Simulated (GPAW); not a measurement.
# Polarising Si/Cu(100) with a field along the normal

The dipole of the cell at several fields, atoms fixed. What does the strongest field give, and what length does the slope stand for?

**Method.** GPAW 26.7.0, plane waves (400 eV), PAW setups, PBE, 12×12 mesh, a dipole layer in the vacuum; geometry relaxed without an applied field with GPAW. The cell's area is 6.52 Å², and e/ε0 = 180.95 V Å.

The runs, one held back:

| field (V/Å) | dipole (e Å) |
| --- | --- |
| −0.2 | −0.0846 |
| −0.1 | −0.0471 |
| −0.05 | −0.0284 |
| 0.05 | 0.0091 |
| 0.1 | 0.0277 |
| 0.2 | 0.0653 |
| 0.3 | ? |

Q: What is the dipole at 0.3 V/Å?

Worked answer. A line through the 6 points has the slope α = 0.375 e Å per V/Å and the intercept p₀ = −0.0097 e Å (r.m.s. residual 4.7e−05). At 0.3 V/Å it gives p = −0.0097 + 0.375 × 0.3 = 0.1027 e Å; the run gives 0.1030 e Å, so the response stays linear to 0.2 % of the induced part. Dividing by ε0 and the area: α/(ε0 A) = 0.375 × 180.95 / 6.52 = 10.40 Å, against 7.42 Å between the outer nuclei.

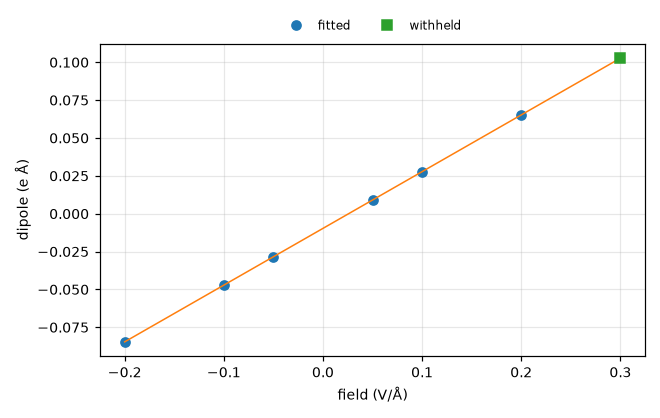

The line and the withheld run.

**Limits.** This is the electronic response alone; ions that move would add to it in polar layers. No run was spin-polarised, so magnetic states weren't tested.

Wall times in the study that this comes from, which may hold more runs than are used here (GPAW, PBE, Cu4Si, 5 atoms, k-mesh 12×12, cutoff 400 eV), all on 1 thread of Arm Neoverse V2, shared host:

| run | runs | wall time |
| --- | --- | --- |
| relaxation | 1 | 12 min |
| whole script | 8 | 1.8 to 9.1 min each |
